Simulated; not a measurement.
# Quasiparticle gap of Si2WN4 (MoSi2N4 type monolayer)

Wanted: the fundamental gap of Si2WN4 (MoSi2N4 type monolayer) with a many-body correction, and what it costs.

Main program and level: unnamed code; PBEsol, then G0W0 on it, plane waves, PAW.

**1. Starting point**

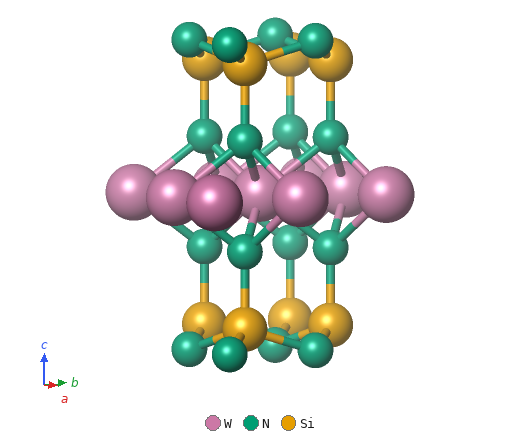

The starting structure, seen from the side, with the c axis up (tungsten pink, nitrogen teal, silicon orange). 2×2×1 cells are drawn. Bonds to atoms that aren't drawn are left out. Some periodic images of atoms are drawn too.

The cell holds 7 atoms: 1 W, 4 N and 2 Si. Its edges and angles: a = 2.910 Å, b = 2.910 Å, c = 41.200 Å, α = 90.0°, β = 90.0°, γ = 120.0°. It derives from N4Si2W1. Vacuum lies along c.

Structure file:

```xyz
7
Lattice="2.9100 0.0000 0.0000 -1.4550 2.5201 0.0000 0.0000 0.0000 41.2000" Properties=species:S:1:pos:R:3
W     0.0000    0.0000   20.6000
N     0.0000    1.6801   21.8500
N     0.0000    1.6801   19.3500
Si    0.0000    1.6801   23.6000
Si    0.0000    1.6801   17.6000
N     1.4550    0.8400   24.1000
N     1.4550    0.8400   17.1000
```

The start is a generated structure, not a measured one. At the settings of the band run the largest force is still 0.08 eV/Å. Spin-orbit coupling is left out unless a step names it. The Coulomb interaction is cut off across the vacuum.

**2. Relaxation**

A relaxation at this level of theory: leftover forces would pass straight into the levels.

This step: DFT, PBEsol-D3(BJ), plane waves, PAW; PAW set soft_1.

input.yaml

```yaml
crystal:
  lattice:
    - [2.91, 0.0, 0.0]
    - [-1.455, 2.520133925, 0.0]
    - [0.0, 0.0, 41.2]
  atoms:
    - { symbol: W, position: [0.0, 0.0, 0.5] }
    - { symbol: "N", position: [0.3333333333, 0.6666666667, 0.5303398058] }
    - { symbol: "N", position: [0.3333333333, 0.6666666667, 0.4696601942] }
    - { symbol: Si, position: [0.3333333333, 0.6666666667, 0.572815534] }
    - { symbol: Si, position: [0.3333333333, 0.6666666667, 0.427184466] }
    - { symbol: "N", position: [0.6666666667, 0.3333333333, 0.5849514563] }
    - { symbol: "N", position: [0.6666666667, 0.3333333333, 0.4150485437] }
  periodic: [true, true, false]
kpoints:
  mp_grid: { grid: [9, 9, 1] }
hamiltonian:
  xc: pbesol
  dispersion: d3bj
  pseudopotentials: { kind: paw, paw: { folder: soft_1 }, xc_functional: pbe }
scf:
  occupations: { method: fermi_dirac, width: 0.02 }
relax:
  f_tol: 0.01
  max_steps: 100
  cell: {}
output:
  write_density: true
  write_potential: true
  elf: true
  volumetric_format: npy
```

Command:

```sh
$ dft run input.yaml --threads 2 --pin off --max-ram 92160MiB --backend cuda --events-out ev --progress --plain --runs-dir out --devices 1 --max-vram 13GiB
```

Numbers of over 12 decimals in the logs are rounded to 6 here.

The program printed:

```text
GPUs: using 1 of 1 available (devices: 1).
Engine: dft, x86_64-unknown-linux-gnu
Pseudopotentials: kind: paw
Pseudopotential: W, paw, valence charge 14, recommended cutoff 420 eV (normal), soft_1/W.paw
Pseudopotential: N, paw, valence charge 5, recommended cutoff 420 eV (normal), soft_1/N.paw
Pseudopotential: Si, paw, valence charge 4, recommended cutoff 420 eV (normal), soft_1/Si.paw
Functional definition: PBEsol
  exchange = pbesol_x
  correlation = pbesol_c
device memory: the entry about to start is reckoned to put 1.9 GiB on a device that reports 38.5 GiB free (of which the cap on the GPU budget leaves the run 13.0 GiB)
GPU FFT provider: cuFFT
GPU libraries: cuBLAS 13.8.2, cuFFT 12.4.0, cuSOLVER 12.3.4
Crystal: 7 atoms, lattice volume = 302.144 Å³
Basis set: ecut = 420 eV, 5861 PW (Γ), exchange–correlation on 40×40×576 points (8 copies of the dense FFT grid, shifted against one another)
Bands: 28, of which v1, the nominal top of the filled ones, is band 21 counted from 1 (20 counted from 0)
Symmetry: 12 space group operations
Space group: P-6m2 (ITA 187), of the structure as read, at distance tolerance 6.7e-5 Å
k-points: 12 of 81 (time reversal used)
Non-local potential: W, projectors of the file, l = 0: 3, l = 1: 2, l = 2: 2, l = 3: 1
Non-local potential: N, projectors of the file, l = 0: 2, l = 1: 2, l = 2: 1
Non-local potential: Si, projectors of the file, l = 0: 2, l = 1: 2, l = 2: 1
PAW form: soft (Blöchl's): semilocal exchange-correlation on the pseudo side does not see the compensation charge
PAW frozen core: W, regenerated for the run's functional, and the local potential with it (the file was generated under x = pbe(κ = 0.804, μ = 0.219515), c = pbe(β = 0.066725))
PAW frozen core: N, regenerated for the run's functional, and the local potential with it (the file was generated under x = pbe(κ = 0.804, μ = 0.219515), c = pbe(β = 0.066725))
PAW frozen core: Si, regenerated for the run's functional, and the local potential with it (the file was generated under x = pbe(κ = 0.804, μ = 0.219515), c = pbe(β = 0.066725))
PAW one-centre angular grid: W, 590 points (default); XC on 64 Gauss nodes
PAW one-centre angular grid: N, 110 points (default); XC on 64 Gauss nodes
PAW one-centre angular grid: Si, 110 points (default); XC on 64 Gauss nodes
Initial density: superposition of atomic densities (neutral atoms: chi_scale 0, normalization atom)
Initial wavefunctions: pseudopotential atomic-orbital guess
GPU buffer pool allocated for 115200 grid points (all kernels)
GPU transforms: local potential and band sums: pruned to the plane-wave sphere, on 20×20×288
Functional: x = pbesol(κ = 0.804, μ = 0.123457), c = pbesol(β = 0.046)
SCF iter   1: F=—  HF=-13030.410047 eV  |F-HF|=—  |Δ(HF+E_count)|=         —  Δρ=8.42e-2  dr2=2.38e1  ethr=3.10e-3  ⟨swp⟩=19.4  Hψ=3463  notcnv=0
preconditioner: auto → Resta (q_TF=auto, 1.964 Å⁻¹)  ε∞=1.8  [insulator: Δε(μ)=2.341 eV  Ē_g=13.560 eV  σ=0.020 eV  W_gap=1.00  n_scr=24 (ndim 8)  ℏωp=12.5 eV  f_vac=0.735  D(μ)=0.00/eV (n_scr^D=0)  ε∞_Penn≈1.8  vacuum switching on, ρ_ref=1.3e-2 e/Å³]
SCF iter   2: F=—  HF=-13024.600214 eV  |F-HF|=—  |Δ(HF+E_count)|=    5.81e0  Δρ=4.11e-2  dr2=5.87e0  ethr=3.10e-3  ⟨swp⟩=6.0  Hψ=1479  notcnv=0  defer=12
SCF iter   3: F=—  HF=-13023.626501 eV  |F-HF|=—  |Δ(HF+E_count)|=   9.74e-1  Δρ=1.59e-2  dr2=6.97e-1  ethr=3.10e-3  ⟨swp⟩=4.6  Hψ=991  notcnv=0  defer=12
SCF iter   4: F=—  HF=-13023.498939 eV  |F-HF|=—  |Δ(HF+E_count)|=   1.28e-1  Δρ=7.59e-3  dr2=9.31e-2  ethr=1.66e-3  ⟨swp⟩=3.2  Hψ=555  notcnv=0  defer=12
SCF iter   5: F=—  HF=-13023.499919 eV  |F-HF|=—  |Δ(HF+E_count)|=   9.80e-4  Δρ=1.78e-3  dr2=1.75e-2  ethr=2.22e-4  ⟨swp⟩=3.5  Hψ=750  notcnv=0  defer=12
SCF iter   6: F=—  HF=-13023.496762 eV  |F-HF|=—  |Δ(HF+E_count)|=   3.16e-3  Δρ=5.03e-4  dr2=1.37e-3  ethr=4.16e-5  ⟨swp⟩=3.6  Hψ=749  notcnv=0  defer=12
SCF iter   7: F=—  HF=-13023.496561 eV  |F-HF|=—  |Δ(HF+E_count)|=   2.01e-4  Δρ=1.98e-4  dr2=2.78e-4  ethr=3.27e-6  ⟨swp⟩=3.5  Hψ=878  notcnv=0  defer=12
SCF iter   8: F=—  HF=-13023.496569 eV  |F-HF|=—  |Δ(HF+E_count)|=   8.12e-6  Δρ=6.69e-5  dr2=2.27e-5  ethr=6.62e-7  ⟨swp⟩=2.8  Hψ=550  notcnv=0  defer=12
SCF iter   9: F=—  HF=-13023.496723 eV  |F-HF|=—  |Δ(HF+E_count)|=   1.54e-4  Δρ=1.94e-5  dr2=1.23e-6  ethr=5.41e-8  ⟨swp⟩=3.2  Hψ=704  notcnv=0  defer=12
SCF iter  10: F=-13023.496723 eV  HF=-13023.496723 eV  |F-HF|=4.40e-8  |Δ(HF+E_count)|=   1.79e-8  Δρ=4.48e-6  dr2=6.30e-8  ethr=2.38e-10  ⟨swp⟩=15.1  Hψ=4111  notcnv=0
SCF 1 converged in 10 iterations: F = -13023.496723 eV  dr2 = 6.30e-8
  greatest PAW one-centre occupation: 0.999 electrons in one spin orbital (limit 2), on the W atom at site 0 (counted from 0), in its partial waves of l = 0
relax step   1: F+E_penalty+E_count = -13023.49672276 eV  Δ(F+E_penalty+E_count) = +0.000e0 eV  max|allowed force component| = 3.060e-1 eV/Å  Δτ_max = 0.0000 Å  P = -7.543 N/m  Ω = 302.144 Å³  fix = [c, alpha, beta]  reactions: c +0.000 N/m  (10 SCF iters, dr2 threshold 1.00e-7 eV, accepted)
[... from here on, the SCF cycles and remarks between the steps are left out ...]
[...]
relax step   4: F+E_penalty+E_count = -13023.53958257 eV  Δ(F+E_penalty+E_count) = -1.812e-4 eV  max|allowed force component| = 2.590e-2 eV/Å  Δτ_max = 0.0059 Å  P = -0.020 N/m  Ω = 296.658 Å³  energy of the carried Pulay correction = +2.441e-3 eV  fix = [c, alpha, beta]  reactions: c +0.000 N/m  (5 SCF iters, dr2 threshold 1.11e-7 eV, accepted)
relax step   5: F+E_penalty+E_count = -13023.53959078 eV  Δ(F+E_penalty+E_count) = -8.215e-6 eV  max|allowed force component| = 1.657e-2 eV/Å  Δτ_max = 0.0008 Å  P = +0.042 N/m  Ω = 296.668 Å³  energy of the carried Pulay correction = +2.437e-3 eV  fix = [c, alpha, beta]  reactions: c +0.000 N/m  (5 SCF iters, dr2 threshold 4.19e-8 eV, accepted)
relax step   6: F+E_penalty+E_count = -13023.53959348 eV  Δ(F+E_penalty+E_count) = -2.697e-6 eV  max|allowed force component| = 2.568e-4 eV/Å  Δτ_max = 0.0003 Å  P = -0.000 N/m  Ω = 296.678 Å³  energy of the carried Pulay correction = +2.433e-3 eV  fix = [c, alpha, beta]  reactions: c +0.000 N/m  (4 SCF iters, dr2 threshold 1.72e-8 eV, accepted)
relax step   7: F+E_penalty+E_count = -13023.53746659 eV  Δ(F+E_penalty+E_count) = +2.127e-3 eV  max|allowed force component| = 2.044e-4 eV/Å  Δτ_max = 0.0000 Å  P = -0.066 N/m  Ω = 296.678 Å³  fix = [c, alpha, beta]  reactions: c +0.000 N/m  stress off target by 6.56e-2 N/m on what of the cell is left free  SCF on the basis re-selected at this cell (its energy is not comparable with the rows above)  (7 SCF iters)
relax step   8: F+E_penalty+E_count = -13023.53749172 eV  Δ(F+E_penalty+E_count) = -2.513e-5 eV  max|allowed force component| = 1.411e-4 eV/Å  Δτ_max = 0.0002 Å  P = -0.002 N/m  Ω = 296.627 Å³  energy of the carried Pulay correction = +2.255e-5 eV  fix = [c, alpha, beta]  reactions: c +0.000 N/m  (5 SCF iters, dr2 threshold 3.72e-9 eV, accepted)
relax step   9: F+E_penalty+E_count = -13023.53748559 eV  Δ(F+E_penalty+E_count) = +6.123e-6 eV  max|allowed force component| = 1.219e-4 eV/Å  Δτ_max = 0.0000 Å  P = -0.002 N/m  Ω = 296.627 Å³  fix = [c, alpha, beta]  reactions: c +0.000 N/m  stress off target by 2.10e-3 N/m on what of the cell is left free  SCF on the basis re-selected at this cell (its energy is not comparable with the rows above)  (6 SCF iters)
basis re-selected at this cell: Δ(F+E_penalty+E_count) = +6.123e-6 eV, ΔP = -0.000 N/m vs the last step (what re-selecting the basis moved, of the pressure what is left beyond the Pulay correction that the steps carried, after the strain that the cell walked since its last selection, with what the two solves' SCF thresholds leave and, on support functions, any second-order correction that the steps lacked; it is no m [...]
WARN: The output density's exchange-correlation potential varies sharply where the density is thin. Do not read a vacuum level from v_tot or v_xc, or from such a field of the output density. On a cell that repeats whose density bears no net charge and no dipole along the vacuum's axis use v_es (v_loc + v_h of the components); under efield.dipole_correction with no amplitude use v_es + v_field, which holds any externa [...]
SCF converged after 6 iterations
Free energy (F): -13023.537486 eV
Harris-Foulkes:  -13023.537486 eV  (|F-HF|=1.20e-10)
Internal energy: -13023.537486 eV  (E = F + TS)
E sigma→0 (E₀):  -13023.537486 eV
Fermi energy:    -4.140526 eV
--- Per-component energies (eV) ---
  E_band       = -865.011826
  E_kinetic    = 1037.999300
  E_local      = -172071.993313  (includes V_loc(G=0)·N_el)
  E_nonlocal   = 160.199125
  E_hartree    = 85446.293593
  E_xc         = -618.723865
  E_vxc        = -633.726217  (∫ρ·V_xc dr)
  E_paw        = -9940.938734  (= ΣΔE_a)
  E_vpaw       = -250.081445  (= ΣTr[D̂ρ^β])
  E_aug_tail   = 0.003607  (compensation charges beyond the density's cutoff)
  E_ewald      = 82964.689258
  E_disp       = -1.463832  (pairwise vdW)
  E_core_change = 0.397374  (= ΣΔE_core)
  E_smearing   = -0.000000  (= −TS)
  E_closure    = 0.000000  (closes the sum)
  Σ components = -13023.537486   (vs F -13023.537486, Δ=0.00e0)
--- Forces (eV/Å), atoms counted from 1 ---
  atom   1  W      0.00000000    -0.00000000     0.00000000
  atom   2  N      0.00000000     0.00000000    -0.00012188
  atom   3  N      0.00000000     0.00000000     0.00012188
  atom   4  Si    -0.00000000     0.00000000    -0.00004845
  atom   5  Si     0.00000000     0.00000000     0.00004845
  atom   6  N      0.00000000    -0.00000000     0.00007042
  atom   7  N      0.00000000    -0.00000000    -0.00007042
  max |Σ_I F_I| component: 2.78e-16 eV/Å
--- 2D stress c σ (N/m, compression-positive) ---
       -0.002104       0.000000       0.000000
        0.000000      -0.002104       0.000000
        0.000000       0.000000       0.000000
  P = ½ c Tr σ = -0.0021 N/m
--- Band table (eV; the first three rows and the last of 12) ---
  k-point 0: bands = [... 17 lower, -8.0480, -8.0480, -7.8794, -5.1796, -2.2183, -2.2183, -1.5495 (-1.5495°), -1.5495 (-1.5495°), ... 3 higher]
  k-point 1: bands = [... 17 lower, -8.3330, -8.2930, -7.6906, -5.4738, -2.4254, -2.2155, -1.7119, -1.1842 (-1.1842°), ... 3 higher]
  k-point 2: bands = [... 17 lower, -8.8167, -8.6903, -7.7974, -6.2932, -2.2520, -2.1170, -1.5268, -0.4051 (-0.4051°), ... 3 higher]
  k-point 11: bands = [... 17 lower, -8.7035, -8.0501, -7.7519, -5.5257, -3.0876, -0.3876, -0.2160, 0.0351, ... 3 higher]
  ° read free of the cell's end (the report's vacuum.weakly_bound_levels)
--- Relaxed structure (7 steps of the walk, 7 accepted, 2 SCFs on fresh bases) ---
  F+E_penalty+E_count = -13023.53748559 eV   max|allowed force component| = 1.219e-4 eV/Å   (the final SCF, on the basis selected at the relaxed cell)
  cell:  # Å, volume = 296.6271 Å³
    - [2.883311, 0, 0.0]
    - [-1.441655, 2.497021, 0.0]
    - [0.0, 0.0, 41.2]
  atoms:
    - { symbol: W, position: [-4.758098676895716e-17, -5.2867763078234654e-17, 0.500000] }
    - { symbol: N, position: [0.333333, 0.666667, 0.530161] }
    - { symbol: N, position: [0.333333, 0.666667, 0.469839] }
    - { symbol: Si, position: [0.333333, 0.666667, 0.572277] }
    - { symbol: Si, position: [0.333333, 0.666667, 0.427723] }
    - { symbol: N, position: [0.666667, 0.333333, 0.584599] }
    - { symbol: N, position: [0.666667, 0.333333, 0.415401] }
```

Elapsed: 27 s, on 1 × NVIDIA H100 80GB HBM3 (shared by 6 runs) with 2 threads of AMD EPYC 7R13 (Zen 3), shared host; peak memory 0.99 GiB; 28 s of CPU time.

Relaxation path:

| step | energy less that of the first step (eV) | largest force component (eV/Å) | volume (Å³) |
| --- | --- | --- | --- |
| 1 | 0.0000 | 0.3060 | 302.14 |
| 2 | -0.0378 | 0.2833 | 298.05 |
| 3 | -0.0427 | 0.0422 | 296.34 |
| 4 | -0.0429 | 0.0259 | 296.66 |
| 5 | -0.0429 | 0.0166 | 296.67 |
| 6 | -0.0429 | 0.0003 | 296.68 |
| 7* | -0.0407 | 0.0002 | 296.68 |
| 8 | -0.0408 | 0.0001 | 296.63 |
| 9* | -0.0408 | 0.0001 | 296.63 |

Relaxation steps marked * repeat the geometry before them on a plane-wave basis chosen anew for their cell, so energy and pressure can jump there.

The run keeps the 12 symmetry operations that it works with, so distortions that break them were not tested.

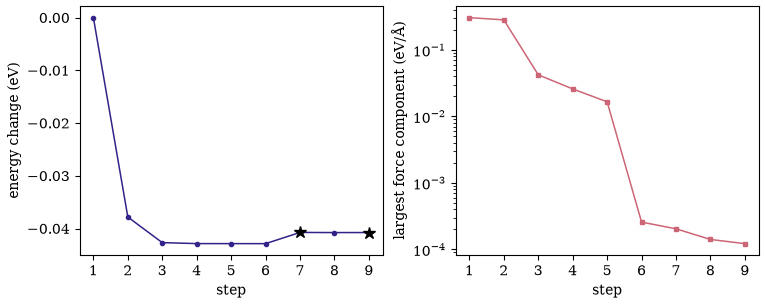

Energy and largest force along the relaxation. Stars mark steps on a basis chosen anew.

| cell as run | before | after | change |
| --- | --- | --- | --- |
| a (Å) | 2.910 | 2.883 | -0.9 % |
| b (Å) | 2.910 | 2.883 | -0.9 % |

The atoms that moved most (Å, along periodic axes as changes of fractional coordinates times the final cell, across vacuum about the mean position):

| atom | dx | dy | dz | length |
| --- | --- | --- | --- | --- |
| Si4 | 0.000 | 0.000 | -0.022 | 0.022 |
| Si5 | 0.000 | 0.000 | 0.022 | 0.022 |
| N6 | 0.000 | 0.000 | -0.015 | 0.015 |
| N7 | 0.000 | 0.000 | 0.015 | 0.015 |
| N2 | 0.000 | 0.000 | -0.007 | 0.007 |
| N3 | 0.000 | 0.000 | 0.007 | 0.007 |

Final coordinates:

```cif
data_structure
_symmetry_space_group_name_H-M 'P 1'
_symmetry_Int_Tables_number 1
_cell_length_a 2.8833
_cell_length_b 2.8833
_cell_length_c 41.2000
_cell_angle_alpha 90.000
_cell_angle_beta 90.000
_cell_angle_gamma 120.000
_cell_volume 296.63
loop_
_atom_site_label
_atom_site_type_symbol
_atom_site_fract_x
_atom_site_fract_y
_atom_site_fract_z
_atom_site_occupancy
W1 W 0.00000 0.00000 0.50000 1
N2 N 0.33333 0.66667 0.53016 1
N3 N 0.33333 0.66667 0.46984 1
Si4 Si 0.33333 0.66667 0.57228 1
Si5 Si 0.33333 0.66667 0.42772 1
N6 N 0.66667 0.33333 0.58460 1
N7 N 0.66667 0.33333 0.41540 1
```

(Part 1 of 3 ends here.)

[Paths, hosts, dates, memory and timing lines, banners, echoed tables and standing remarks are left out of the program output.]

[Logs are printed without paths, hosts, clocks, repeated set-up lines and the standing remarks that a program may print on its own settings, such as how far it seeks lower states.]

[Runs of the session that timed out or met a known fault of the program may be left out.]

[Cells called generated may have been cut or substituted from an entry of the Crystallography Open Database or the Materials Project.]

[Hosts, paths, dates, database ids (printed as entryN), source tags and the programs' standing remarks are cut or masked in the printed files.]
